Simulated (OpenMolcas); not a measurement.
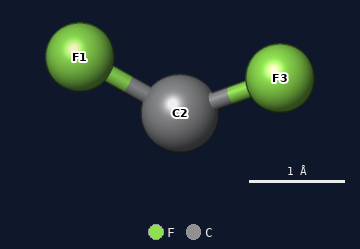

**Figure 1.** The input geometry (ball-and-stick view, seen at an oblique angle; atoms are numbered from 1 in the order of the input).

## Excited-state calculation, with input and output: CF2 (charge +1) (part 1 of 2)

System: CF2, charge +1, multiplicity 2.
Method: MC-PDFT (tOreLYP)/def2-TZVP (OpenMolcas 26.06).

The geometry comes from this level: PBE0-D4/def2-TZVP.

## Input
```
* CF2 MC-PDFT

&GATEWAY
  COORD
  3
  bohr
  F      0.71641407     1.83866572     0.59751250
  C      0.52101639    -0.41830977     0.24050544
  F     -1.23744936    -1.42035595    -0.83803684
  BASIS = def2-TZVP
  GROUP = NoSym
  RICD

&SEWARD

&RASSCF
  FILEORB = $CurrDir/step2.RasOrb
  SPIN = 2
  NACTEL = 17 0 0
  INACTIVE = 3
  RAS2 = 12
  CIROOT = 3 3 1
  ORBLISTING = Nothing
  ORBAPPEAR = Compact
  XMSI

&MCPDFT
  KSDFT = T:OreLYP
  MSPDFT
```

Hardware: 1 thread of AMD EPYC (Zen 3), 128 GiB of memory available, shared host.

Command:
```bash
export MOLCAS_MEM=1860
pymolcas step4.input > step4.log
```

## Output
```
--- Start Module: gateway ---

                                              &GATEWAY

                       available to each process: 1.9 GB of memory, 1 thread

++    Symmetry information:
      ---------------------

                    Character Table for C1

                             E
                    a        1  x, y, xy, Rz, z, xz, Ry, yz, Rx, I
--

++    Basis set information:
      ----------------------

      Basis set label: F.DEF2-TZVP.........

      Electronic valence basis set:
      ------------------
      Associated Effective Charge   9.000000 au
      Associated Actual Charge      9.000000 au
      Nuclear Model: Point charge

      Shell  nPrim  nBasis  Cartesian Spherical Contaminant
         s      11       5        X
         p       6       3        X
         d       2       2                 X
         f       1       1                 X

      Basis set label: C.DEF2-TZVP.........

      Electronic valence basis set:
      ------------------
      Associated Effective Charge   6.000000 au
      Associated Actual Charge      6.000000 au
      Nuclear Model: Point charge

      Shell  nPrim  nBasis  Cartesian Spherical Contaminant
         s      11       5        X
         p       6       3        X
         d       2       2                 X
         f       1       1                 X

      Basis set label: F.DEF2-TZVP.........

      Electronic valence basis set:
      ------------------
      Associated Effective Charge   9.000000 au
      Associated Actual Charge      9.000000 au
      Nuclear Model: Point charge

      Shell  nPrim  nBasis  Cartesian Spherical Contaminant
         s      11       5        X
         p       6       3        X
         d       2       2                 X
         f       1       1                 X
--

++    Molecular structure info:
      -------------------------

                    ************************************************
                    **** Cartesian Coordinates / bohr, angstrom ****
                    ************************************************

     Center  Label                x              y              z                     x              y              z
        1      F1               0.716414       1.838666       0.597513              0.379110       0.972980       0.316190
        2      C2               0.521016      -0.418310       0.240505              0.275710      -0.221360       0.127270
        3      F3              -1.237449      -1.420356      -0.838037             -0.654830      -0.751620      -0.443470

                    ***************************************
                    *    InterNuclear Distances / bohr    *
                    ***************************************

               1 F1            2 C2            3 F3
    1 F1       0.000000
    2 C2       2.293376        0.000000
    3 F3       4.061971        2.293371        0.000000

                    *******************************************
                    *    InterNuclear Distances / angstrom    *
                    *******************************************

               1 F1            2 C2            3 F3
    1 F1       0.000000
    2 C2       1.213602        0.000000
    3 F3       2.149502        1.213600        0.000000

                    **************************************
                    *    Valence Bond Angles / degree    *
                    **************************************
                          Atom centers                 Phi
                      1 F1       2 C2       3 F3       124.65
--

            Nuclear Potential Energy             67.03325685 au

--- Stop Module: gateway /rc=_RC_ALL_IS_WELL_ ---

--- Start Module: seward ---

                                              &SEWARD

                       available to each process: 1.9 GB of memory, 1 thread

               SEWARD will generate:
                  Multipole Moment integrals up to order  2
                  Kinetic Energy integrals
                  Nuclear Attraction integrals (point charge)
                  One-Electron Hamiltonian integrals
                  Velocity integrals
                  Orbital angular momentum around ( -0.0729   0.0586  -0.0337 )
                  Velocity quadrupole around ( -0.0729   0.0586  -0.0337 )
                  RI decomposed two-electron repulsion integrals stored Cholesky style
                   - acCD auxiliary basis
                   - CD Threshold:   1.00E-04

                   Integrals are discarded if absolute value <: 1.00E-14
                   Integral cutoff threshold is set to       <: 1.00E-16

            Nuclear Potential Energy             67.03325685 au

      Basis set specifications :
      Symmetry species         a
      Basis functions           93

--- Stop Module: seward /rc=_RC_ALL_IS_WELL_ ---
--- Module seward spent 1 second ---

--- Start Module: rasscf ---

                                              &RASSCF

                       available to each process: 1.9 GB of memory, 1 thread

      Header of the ONEINT file:
      --------------------------

      OrdInt status: non-squared

      Cartesian coordinates in angstrom:
      -----------------------------------------------------
      No.  Label        X            Y            Z
      -----------------------------------------------------
       1   F1         0.37911000   0.97298000   0.31619000
       2   C2         0.27571000  -0.22136000   0.12727000
       3   F3        -0.65483000  -0.75162000  -0.44347000
      -----------------------------------------------------
      Nuclear repulsion energy =   67.03325685

++    Wave function specifications:
      -----------------------------

      Number of closed shell electrons           6
      Number of electrons in active shells      17
      Max number of holes in RAS1 space          0
      Max nr of electrons in RAS3 space          0
      Number of inactive orbitals                3
      Number of active orbitals                 12
      Number of secondary orbitals              78
      Spin quantum number                      0.5
      State symmetry                             1
--

++    Orbital specifications:
      -----------------------

      Symmetry species                           1
                                                 a
      Frozen orbitals                            0
      Inactive orbitals                          3
      Active orbitals                           12
      RAS1 orbitals                              0
      RAS2 orbitals                             12
      RAS3 orbitals                              0
      Secondary orbitals                        78
      Deleted orbitals                           0
      Number of basis functions                 93
--

++    CI expansion specifications:
      ----------------------------

      Number of CSFs                         56628
      Number of determinants                108900
      Number of root(s) required                 3
      Root chosen for geometry opt.              3
      CI roots used                              1     2     3
      weights                                0.333 0.333 0.333
      highest root included in the CI            3
      max. size of the explicit Hamiltonian    200
--

++    Optimization specifications:
      ----------------------------

      RASSCF algorithm: LK RI/DF
      Maximum number of macro iterations       200
      Maximum number of SX iterations          100
      Threshold for RASSCF energy            1.000E-08
      Threshold for max MO rotation          1.000E-01
      Threshold for max BLB element          1.000E-04
      Level shift parameter                  5.000E-01
      Make Quasi-Newton update
--

      The MO-coefficients are taken from the file:
      step2.RasOrb
      Title: RASSCF average (pseudo-natural) orbitals

      Total molecular charge    1.00

      ************************************************************************************************************************
      *                                            Wave function control section                                             *
      ************************************************************************************************************************

                                         RASSCF iterations: Energy and convergence statistics
                                         ----------------------------------------------------

          iter iter root      energy       change     param      element    value   shift minimum  type update hh:mm:ss
 Nr of preliminary CI iterations:   6
        1   1    5    0  -236.34918653    0.00E+00  -4.27E-04    2  10 1 -6.60E-04*  0.00   0.00    SX    NO    0:00:13
        2   2    5    0  -236.34919127   -4.75E-06* -5.25E-05    2  10 1  1.41E-04*  0.00   0.00    SX    NO    0:00:03
        3   1    4    0  -236.34919128   -1.01E-08* -8.38E-06   11  52 1  1.07E-05   0.00   0.00    SX    NO    0:00:03
        4  11    5    0  -236.34919598   -4.70E-06* -3.27E-04    2  10 1  4.83E-04*  0.00   0.00    SX    NO    0:00:12
        5   3    4    0  -236.34919607   -9.38E-08* -1.03E-04    3  33 1  3.51E-05   0.00   1.17    QN   YES    0:00:05
        6   4    4    0  -236.34919608   -5.65E-09  -2.62E-05    2  10 1 -1.30E-05   0.00   1.07    QN   YES    0:00:05
      Convergence after  6 iterations
        7   1    4    0  -236.34919608    6.15E-11  -2.62E-05    2  10 1 -3.67E-06   0.00   1.07    QN   YES    0:00:04

 =======================================================================

           Do_Rotate.txt is found in scratch directory.
           Following properties are for XMS intermediate states.

 =======================================================================

      ************************************************************************************************************************
                                                      Wave function printout:
                       occupation of active orbitals, and spin coupling of open shells (u,d: Spin up or down)
      ************************************************************************************************************************

      Note: transformation to natural orbitals
      has been made, which may change the order of the CSFs.

      printout of CI-coefficients larger than  0.05 for root  1
      energy=    -236.496155
      conf/sym  111111111111     Coeff  Weight
             1  22222222u000   0.95987 0.92136
            15  22222220u200   0.05413 0.00293
           212  22222u22du00  -0.09625 0.00926
           215  22222u22ud00   0.05461 0.00298
           575  2222u2222000  -0.06188 0.00383
          2396  22222022u200   0.05412 0.00293
          2605  2222ud222u00   0.05695 0.00324

      printout of CI-coefficients larger than  0.05 for root  2
      energy=    -236.334287
      conf/sym  111111111111     Coeff  Weight
             4  222222220u00  -0.95134 0.90504
           211  22222u222000   0.07616 0.00580
           576  2222u222du00  -0.06815 0.00464
           579  2222u222ud00   0.11868 0.01408
           982  222u22u2dud0   0.05638 0.00318
          3655  222202222u00   0.10936 0.01196
          3955  222ud222uu0d  -0.06305 0.00398

      printout of CI-coefficients larger than  0.05 for root  3
      energy=    -236.217146
      conf/sym  111111111111     Coeff  Weight
             3  222222u22000  -0.92221 0.85047
             5  2222222udu00  -0.14329 0.02053
            10  2222222uud00   0.10585 0.01121
            14  222222u20200   0.16915 0.02861
           217  22222uu22d00   0.05228 0.00273
           580  2222u22u2d00  -0.07639 0.00584
           586  2222u2u2d200   0.05338 0.00285
           670  2222u222d00u  -0.05748 0.00330
           745  2222u222u00d  -0.06281 0.00394
          1111  222u22u2200d  -0.05389 0.00290
          1308  22u2222u2d00   0.06815 0.00464
          1321  22u222d220u0   0.05230 0.00274
          1473  22u22222u00d   0.05460 0.00298

      Natural orbitals and occupation numbers for root  1
      sym 1:   1.999332   1.999429   1.990139   1.973292   1.979203   1.974769   1.988074   1.977548   1.009087   0.052839
               0.031951   0.024338

      Natural orbitals and occupation numbers for root  2
      sym 1:   1.999074   1.999259   1.987017   1.961084   1.937763   1.984978   1.981642   1.990633   0.095989   1.009866
               0.029042   0.023652

      Natural orbitals and occupation numbers for root  3
      sym 1:   1.999288   1.999295   1.952655   1.980023   1.985434   1.987170   1.072699   1.946042   1.868555   0.141551
               0.035879   0.031408

      ************************************************************************************************************************
      *                                                    Final results                                                     *
      ************************************************************************************************************************

++    Final optimization conditions:
      ------------------------------

      Average CI energy                            -236.34919608
      RASSCF energy for state  3                   -236.21714552
      Super-CI energy                                -0.00000000
      RASSCF energy change                            0.00000000
      Max change in MO coefficients              -2.401E-05
      Max non-diagonal density matrix element    -2.623E-05
      Maximum BLB matrix element                 -3.666E-06
      (orbital pair   2,  10 in symmetry   1)
      Norm of electronic gradient            1.924E-01
--

      Final state energy(ies):
      ------------------------

::    RASSCF root number  1 Total energy:   -236.49615524
::    RASSCF root number  2 Total energy:   -236.33428747
::    RASSCF root number  3 Total energy:   -236.21714552
      Von Neumann Entropy (Root   1) =  0.89402
```

Run time: the OpenMolcas run behind this (3 atoms in its input) needed 57 s of wall time on one thread of AMD EPYC 7R43 (Zen 3). The machine was shared, so the time is rough.
